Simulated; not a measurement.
# Electron transmission: linear Au chain; CN set into the chain

The transmission of a linear Au chain; CN set into the chain, at zero bias (RPBE). The grey steps count the channels that the perfect lead has open at each energy, the most that could pass. Spin–orbit coupling is left out. Both spins are treated alike.

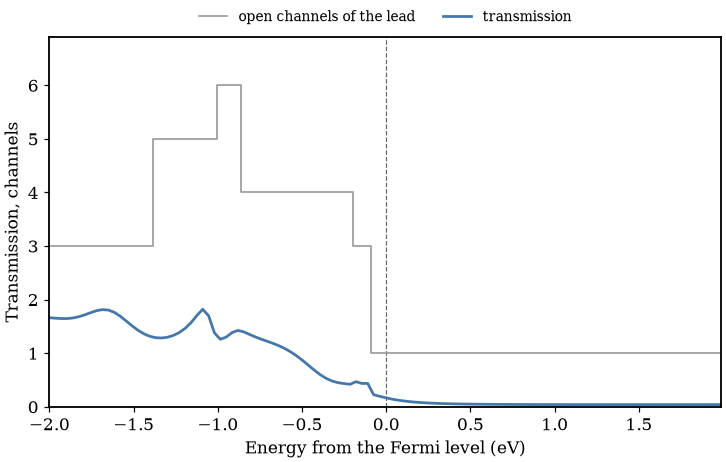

At the Fermi level the lead offers one channel for each spin, of which 0.169 gets through. That makes a conductance of 0.169 G₀ (G₀ = 2e²/h) at low temperature; averaged over the energies that count at 300 K it is 0.175 G₀. Within this window the smallest share passes near 1.4 eV: 0.040 of one channel. The leads are straight, evenly spaced chains, which a free chain of such atoms needn't be.

Values given without a source come from calculations.

Cost of the run (SCF, transmission and DOS, RPBE, Au13CN, 15 atoms, k-mesh 1×1×4, cutoff 420 eV): 64 s of wall time on 4 threads of Intel Xeon Platinum 8488C (Sapphire Rapids), shared host.
